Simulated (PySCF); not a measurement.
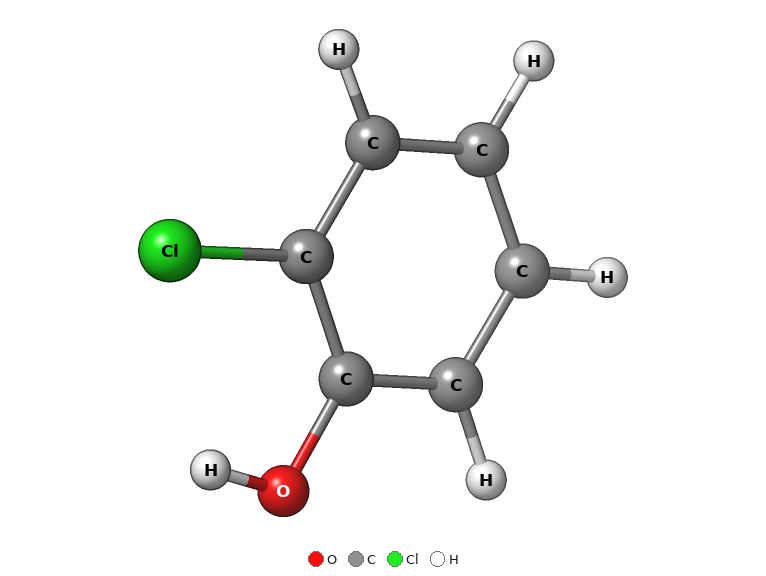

Computed geometry: PBE0-D3(BJ)/def2-TZVP optimisation. No frequency run is at hand to confirm it as a minimum. Level of theory: WP04/pcSseg-2 in chloroform (IEF-PCM) (PySCF 2.14.0).

**Estimate the dipole moment.**

1.23 D.

**Give the HOMO–LUMO gap at this level.**

5.30 eV.

**Give the HOMO energy (Kohn–Sham orbital) at this level.**

−7.88 eV.

The WP04/pcSseg-2 NMR shielding run behind this (13 atoms in its input) took 41 s (wall time) on one thread of AMD EPYC 9R45, with a peak memory of 1.7 GiB. The host was shared with other jobs.
